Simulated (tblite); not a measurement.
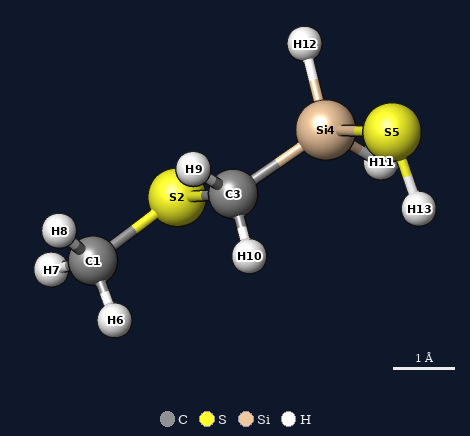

Figure 1. The input geometry (ball-and-stick view, seen at a tilt; atoms are numbered from 1 in the order of the input). Bond lengths as drawn: C–H 1.09 to 1.10 Å, C–S 1.81 to 1.84 Å, C–Si 1.86 Å, H–S 1.34 Å, H–Si 1.48 Å and S–Si 2.16 Å.

# Run report: C2H8S2Si, geometry relaxation

- system: C2H8S2Si, SMILES CSC[SiH2]S
- method: GFN2-xTB geometry optimisation, gas phase (tblite 0.8.0)

Input file
```
{"job": {"xc": "GFN2-xTB", "basis": "xTB", "kind": "relax"}, "charge": 0, "multiplicity": 1}
C     -2.440400    -0.765300     0.418900
S     -1.462100     0.637400    -0.176000
C      0.207900    -0.085300     0.090100
Si     1.492500     1.156800    -0.417100
S      3.428400     0.234300    -0.170900
H     -2.260300    -1.649900    -0.192000
H     -3.508800    -0.506500     0.335000
H     -2.215500    -0.972800     1.471400
H      0.315600    -0.355100     1.142400
H      0.279600    -0.992900    -0.510500
H      1.371900     1.534500    -1.840200
H      1.460800     2.359600     0.450100
H      3.325800    -0.594400    -1.213900
```

The first line tells a small driver script what to run in tblite; the rest is the geometry in Å.

Machine: 1 CPU thread, shared host.

Launched with:
```bash
OMP_NUM_THREADS=1 python <driver script> task.json out
```

Output
```
step      E/eV     max force
  0    -451.43594    1.310
  1    -451.47229    0.462
  2    -451.48028    0.157
  3    -451.48218    0.118
  4    -451.48478    0.118
  5    -451.48607    0.106
  6    -451.48737    0.106
  7    -451.48853    0.105
  8    -451.48968    0.085
  9    -451.49050    0.068
 10    -451.49104    0.049
 11    -451.49143    0.051
 12    -451.49177    0.050
 13    -451.49213    0.053
 14    -451.49250    0.056
 15    -451.49286    0.058
 16    -451.49318    0.048
 17    -451.49341    0.032
 18    -451.49341    0.032
 19    -451.49350    0.029
 20    -451.49365    0.026
 21    -451.49370    0.027
 22    -451.49385    0.027
 23    -451.49393    0.020
 24    -451.49400    0.021
 25    -451.49407    0.027
 26    -451.49415    0.027
 27    -451.49424    0.023
 28    -451.49433    0.024
 29    -451.49441    0.029
 30    -451.49452    0.037
 31    -451.49465    0.037
 32    -451.49481    0.035
 33    -451.49503    0.042
 34    -451.49529    0.053
 35    -451.49554    0.054
 36    -451.49571    0.034
 37    -451.49582    0.025
 38    -451.49590    0.023
 39    -451.49600    0.031
 40    -451.49608    0.027
 41    -451.49614    0.014
 42    -451.49617    0.016
 43    -451.49620    0.019
 44    -451.49623    0.021
 45    -451.49627    0.015
 46    -451.49631    0.019
 47    -451.49635    0.021
 48    -451.49641    0.025
 49    -451.49650    0.028
 50    -451.49659    0.020
 51    -451.49665    0.018
 52    -451.49670    0.023
 53    -451.49678    0.023
 54    -451.49686    0.022
 55    -451.49694    0.021
 56    -451.49699    0.026
 57    -451.49705    0.029
 58    -451.49714    0.028
 59    -451.49728    0.031
 60    -451.49738    0.025
 61    -451.49743    0.018
 62    -451.49747    0.019
 63    -451.49752    0.025
 64    -451.49759    0.024
 65    -451.49764    0.015
 66    -451.49766    0.010
 67    -451.49767    0.010
 68    -451.49769    0.016
 69    -451.49772    0.021
 70    -451.49775    0.018
 71    -451.49777    0.011
 72    -451.49778    0.009
 73    -451.49779    0.010
 74    -451.49780    0.010
 75    -451.49781    0.007
 76    -451.49781    0.004
 77    -451.49782    0.004
 78    -451.49782    0.005
 79    -451.49782    0.006
 80    -451.49782    0.006
 81    -451.49783    0.004
 82    -451.49783    0.003
```

Trajectory as extended XYZ (Å, eV, eV/Å), 12 frames, from step=0 to step=82
```
13
Properties=species:S:1:pos:R:3:forces:R:3 step=0 energy=-451.43594
C    -2.4404   -0.7653    0.4189   -0.6620  -0.1900   0.2260
S    -1.4621    0.6374   -0.1760    0.2560  -0.2540   0.1280
C     0.2079   -0.0853    0.0901   -0.6450  -0.3680   0.1040
Si    1.4925    1.1568   -0.4171    0.5550   1.1480  -0.3010
S     3.4284    0.2343   -0.1709   -0.0340  -0.0680  -0.1750
H    -2.2603   -1.6499   -0.1920    0.1190   0.1050   0.0390
H    -3.5088   -0.5065    0.3350    0.5070   0.0400   0.0050
H    -2.2155   -0.9728    1.4714    0.0360   0.0850  -0.2830
H     0.3156   -0.3551    1.1424   -0.1510  -0.0040  -0.0310
H     0.2796   -0.9929   -0.5105   -0.1190  -0.0530   0.0350
H     1.3719    1.5345   -1.8402    0.0130  -0.1180   0.2960
H     1.4608    2.3596    0.4501    0.1000  -0.4590  -0.2450
H     3.3258   -0.5944   -1.2139    0.0250   0.1380   0.2020
13
Properties=species:S:1:pos:R:3:forces:R:3 step=7 energy=-451.48853
C    -2.4572   -0.7816    0.4263    0.0340   0.0280   0.0000
S    -1.4610    0.6182   -0.1637    0.0090   0.0460  -0.0370
C     0.1998   -0.0899    0.0840   -0.1050  -0.0050   0.0000
Si    1.5056    1.1862   -0.4328   -0.0130   0.0400  -0.0110
S     3.4314    0.2538   -0.1777    0.0340   0.0330  -0.0290
H    -2.2488   -1.6531   -0.1903   -0.0530   0.0150   0.0350
H    -3.4976   -0.4841    0.3308    0.0520  -0.0540   0.0070
H    -2.2123   -0.9757    1.4677   -0.0420  -0.0290  -0.0170
H     0.2894   -0.3551    1.1372    0.0250   0.0010   0.0260
H     0.2592   -1.0042   -0.5064    0.0020  -0.0230  -0.0250
H     1.3711    1.5324   -1.8442   -0.0090  -0.0030   0.0240
H     1.4914    2.3402    0.4538    0.0550  -0.0560  -0.0150
H     3.3247   -0.5868   -1.1975    0.0100   0.0060   0.0430
13
Properties=species:S:1:pos:R:3:forces:R:3 step=14 energy=-451.49250
C    -2.4554   -0.7793    0.4273   -0.0330  -0.0240   0.0020
S    -1.4660    0.6202   -0.1692    0.0050   0.0290  -0.0040
C     0.1921   -0.0902    0.0792   -0.0380  -0.0180   0.0060
Si    1.5030    1.1814   -0.4377    0.0050   0.0180   0.0030
S     3.4428    0.2855   -0.1898    0.0530  -0.0120  -0.0130
H    -2.2566   -1.6536   -0.1857    0.0120  -0.0200  -0.0200
H    -3.4959   -0.4898    0.3314   -0.0250   0.0070   0.0060
H    -2.2189   -0.9816    1.4683    0.0110   0.0180   0.0120
H     0.2846   -0.3516    1.1336    0.0100  -0.0040   0.0110
H     0.2469   -1.0067   -0.5091    0.0140  -0.0090  -0.0130
H     1.3627    1.5337   -1.8438   -0.0250   0.0130  -0.0310
H     1.5254    2.3221    0.4595   -0.0070   0.0230   0.0250
H     3.3309   -0.5897   -1.1771    0.0180  -0.0230   0.0150
13
Properties=species:S:1:pos:R:3:forces:R:3 step=22 energy=-451.49385
C    -2.4592   -0.7799    0.4262   -0.0110  -0.0080   0.0080
S    -1.4690    0.6212   -0.1691    0.0250   0.0020  -0.0090
C     0.1904   -0.0904    0.0779    0.0080   0.0020   0.0010
Si    1.5044    1.1833   -0.4386   -0.0030  -0.0090   0.0030
S     3.4544    0.2966   -0.2007   -0.0080   0.0110  -0.0110
H    -2.2589   -1.6550   -0.1859    0.0060  -0.0050  -0.0130
H    -3.5006   -0.4921    0.3337   -0.0150   0.0100  -0.0070
H    -2.2199   -0.9779    1.4671    0.0090  -0.0010   0.0190
H     0.2843   -0.3533    1.1322    0.0020   0.0010  -0.0030
H     0.2471   -1.0067   -0.5117    0.0010   0.0110  -0.0050
H     1.3508    1.5378   -1.8451   -0.0090   0.0060   0.0100
H     1.5305    2.3202    0.4664   -0.0070  -0.0060  -0.0040
H     3.3411   -0.6036   -1.1653    0.0020  -0.0140   0.0120
13
Properties=species:S:1:pos:R:3:forces:R:3 step=29 energy=-451.49441
C    -2.4587   -0.7792    0.4273    0.0010   0.0020  -0.0070
S    -1.4644    0.6181   -0.1704    0.0110   0.0260  -0.0050
C     0.1943   -0.0923    0.0783   -0.0060  -0.0070  -0.0070
Si    1.5029    1.1844   -0.4391   -0.0010  -0.0080   0.0010
S     3.4564    0.3045   -0.2120    0.0150   0.0100   0.0010
H    -2.2594   -1.6536   -0.1861   -0.0030  -0.0140  -0.0010
H    -3.4986   -0.4858    0.3309   -0.0050  -0.0050   0.0090
H    -2.2194   -0.9775    1.4686   -0.0060   0.0030   0.0010
H     0.2861   -0.3570    1.1323    0.0100  -0.0070  -0.0110
H     0.2528   -1.0045   -0.5168    0.0010  -0.0140   0.0090
H     1.3388    1.5462   -1.8413   -0.0060   0.0060  -0.0160
H     1.5214    2.3189    0.4678    0.0100   0.0050   0.0110
H     3.3435   -0.6218   -1.1524   -0.0210   0.0040   0.0150
13
Properties=species:S:1:pos:R:3:forces:R:3 step=37 energy=-451.49582
C    -2.4568   -0.7735    0.4246    0.0070  -0.0040   0.0080
S    -1.4486    0.6154   -0.1734   -0.0100  -0.0030  -0.0020
C     0.2074   -0.1046    0.0699   -0.0120  -0.0110   0.0030
Si    1.5016    1.1881   -0.4449   -0.0160   0.0000   0.0050
S     3.4719    0.3429   -0.2452   -0.0040  -0.0020  -0.0060
H    -2.2633   -1.6519   -0.1854   -0.0020   0.0010   0.0020
H    -3.4958   -0.4752    0.3302    0.0170   0.0100  -0.0130
H    -2.2207   -0.9692    1.4670    0.0070  -0.0090   0.0080
H     0.3035   -0.3739    1.1219   -0.0010   0.0050   0.0080
H     0.2632   -1.0165   -0.5255    0.0020   0.0020  -0.0170
H     1.3021    1.5724   -1.8367    0.0120  -0.0030  -0.0220
H     1.5137    2.3098    0.4776    0.0110   0.0140   0.0170
H     3.3174   -0.6632   -1.0930   -0.0110   0.0000   0.0090
13
Properties=species:S:1:pos:R:3:forces:R:3 step=44 energy=-451.49623
C    -2.4540   -0.7737    0.4259    0.0000   0.0000  -0.0010
S    -1.4450    0.6134   -0.1747   -0.0150  -0.0140   0.0060
C     0.2096   -0.1079    0.0668    0.0070   0.0040   0.0000
Si    1.4974    1.1926   -0.4460    0.0120  -0.0020   0.0010
S     3.4716    0.3543   -0.2565   -0.0010  -0.0080   0.0010
H    -2.2643   -1.6533   -0.1841    0.0020   0.0090   0.0070
H    -3.4908   -0.4691    0.3275    0.0050  -0.0070   0.0060
H    -2.2192   -0.9703    1.4689   -0.0010   0.0030  -0.0130
H     0.3069   -0.3784    1.1185   -0.0020   0.0010  -0.0040
H     0.2665   -1.0177   -0.5322    0.0030   0.0110  -0.0050
H     1.2975    1.5771   -1.8387    0.0010   0.0020  -0.0010
H     1.5159    2.3091    0.4839   -0.0040   0.0050  -0.0010
H     3.3037   -0.6758   -1.0721   -0.0080  -0.0030   0.0050
13
Properties=species:S:1:pos:R:3:forces:R:3 step=52 energy=-451.49670
C    -2.4512   -0.7770    0.4278    0.0100   0.0070   0.0000
S    -1.4447    0.6108   -0.1764   -0.0080  -0.0020   0.0040
C     0.2146   -0.1029    0.0591    0.0010  -0.0030  -0.0060
Si    1.5003    1.2030   -0.4471   -0.0060  -0.0040   0.0030
S     3.4731    0.3577   -0.2692   -0.0200   0.0060   0.0100
H    -2.2618   -1.6575   -0.1811   -0.0040   0.0120   0.0060
H    -3.4882   -0.4715    0.3321    0.0120  -0.0150  -0.0010
H    -2.2148   -0.9721    1.4706    0.0040   0.0020  -0.0080
H     0.3112   -0.3844    1.1079    0.0060   0.0040  -0.0080
H     0.2777   -1.0048   -0.5509   -0.0070  -0.0060   0.0030
H     1.2952    1.5877   -1.8395    0.0040   0.0100   0.0060
H     1.5147    2.3149    0.4882    0.0060   0.0060  -0.0060
H     3.2697   -0.7034   -1.0345    0.0040  -0.0170  -0.0040
13
Properties=species:S:1:pos:R:3:forces:R:3 step=59 energy=-451.49728
C    -2.4450   -0.7810    0.4304    0.0010  -0.0040   0.0050
S    -1.4499    0.6115   -0.1767    0.0070   0.0270  -0.0100
C     0.2130   -0.0960    0.0479    0.0040   0.0060   0.0000
Si    1.4984    1.2131   -0.4476   -0.0040   0.0230  -0.0200
S     3.4609    0.3471   -0.2667    0.0060  -0.0180   0.0010
H    -2.2532   -1.6598   -0.1786    0.0050  -0.0130  -0.0110
H    -3.4844   -0.4848    0.3397   -0.0090   0.0020  -0.0030
H    -2.2027   -0.9743    1.4714    0.0080  -0.0070   0.0210
H     0.3165   -0.3844    1.0938   -0.0080  -0.0020   0.0120
H     0.2787   -0.9938   -0.5676   -0.0100  -0.0070  -0.0050
H     1.3032    1.6060   -1.8395   -0.0040   0.0050   0.0100
H     1.5202    2.3283    0.4853   -0.0010  -0.0240  -0.0100
H     3.2401   -0.7315   -1.0047    0.0040   0.0110   0.0120
13
Properties=species:S:1:pos:R:3:forces:R:3 step=67 energy=-451.49767
C    -2.4366   -0.7836    0.4331   -0.0030  -0.0020   0.0000
S    -1.4505    0.6147   -0.1777   -0.0050   0.0070   0.0030
C     0.2141   -0.0912    0.0370   -0.0030   0.0020  -0.0050
Si    1.4974    1.2211   -0.4558   -0.0030   0.0060   0.0000
S     3.4545    0.3432   -0.2712    0.0040   0.0020  -0.0020
H    -2.2432   -1.6615   -0.1773    0.0070  -0.0010  -0.0050
H    -3.4778   -0.4921    0.3453   -0.0050   0.0000   0.0030
H    -2.1900   -0.9771    1.4736    0.0050   0.0020   0.0010
H     0.3196   -0.3862    1.0813    0.0010   0.0060  -0.0020
H     0.2765   -0.9858   -0.5840   -0.0020  -0.0030  -0.0020
H     1.2981    1.6322   -1.8417    0.0020  -0.0090   0.0040
H     1.5219    2.3284    0.4853   -0.0020  -0.0060   0.0040
H     3.2118   -0.7615   -0.9607    0.0040  -0.0040   0.0010
13
Properties=species:S:1:pos:R:3:forces:R:3 step=74 energy=-451.49780
C    -2.4346   -0.7840    0.4337   -0.0010   0.0010   0.0000
S    -1.4542    0.6188   -0.1764    0.0090  -0.0050   0.0000
C     0.2111   -0.0881    0.0334   -0.0050   0.0010   0.0020
Si    1.4973    1.2216   -0.4575   -0.0050   0.0000   0.0010
S     3.4534    0.3419   -0.2706    0.0050  -0.0020  -0.0030
H    -2.2375   -1.6599   -0.1787    0.0010   0.0010  -0.0020
H    -3.4772   -0.4970    0.3485   -0.0030  -0.0020   0.0020
H    -2.1845   -0.9779    1.4734    0.0020   0.0010   0.0000
H     0.3183   -0.3814    1.0780   -0.0020  -0.0040  -0.0030
H     0.2716   -0.9834   -0.5870   -0.0050   0.0050   0.0030
H     1.2998    1.6319   -1.8433    0.0020  -0.0010  -0.0030
H     1.5209    2.3246    0.4882    0.0000   0.0020   0.0000
H     3.2112   -0.7666   -0.9547    0.0010   0.0020   0.0030
13
Properties=species:S:1:pos:R:3:forces:R:3 step=82 energy=-451.49783
C    -2.4333   -0.7841    0.4339    0.0000   0.0010   0.0000
S    -1.4546    0.6200   -0.1758    0.0020   0.0000   0.0010
C     0.2104   -0.0872    0.0322    0.0000  -0.0010  -0.0010
Si    1.4968    1.2225   -0.4580    0.0010  -0.0010   0.0000
S     3.4538    0.3434   -0.2741    0.0000   0.0010   0.0010
H    -2.2357   -1.6591   -0.1797    0.0010   0.0010   0.0010
H    -3.4766   -0.4989    0.3505   -0.0010   0.0010   0.0010
H    -2.1811   -0.9780    1.4731   -0.0010  -0.0030  -0.0010
H     0.3180   -0.3837    1.0759   -0.0010   0.0010   0.0000
H     0.2696   -0.9811   -0.5901   -0.0010   0.0000  -0.0020
H     1.3003    1.6336   -1.8439   -0.0010  -0.0010   0.0000
H     1.5205    2.3250    0.4885    0.0000   0.0020  -0.0010
H     3.2074   -0.7717   -0.9455    0.0000   0.0000   0.0000
```

Key numbers

```json
{"quantity": "outcome", "value": "converged"}
{"quantity": "total energy", "value": "−451.4978 eV"}
{"quantity": "peak memory", "value": "0.18 GiB"}
```

Time and hardware: the GFN2-xTB geometry optimisation behind this (13 atoms in its input) needed 0.36 s of wall time on one thread of Arm Neoverse V2. The machine was shared, so the time is rough.
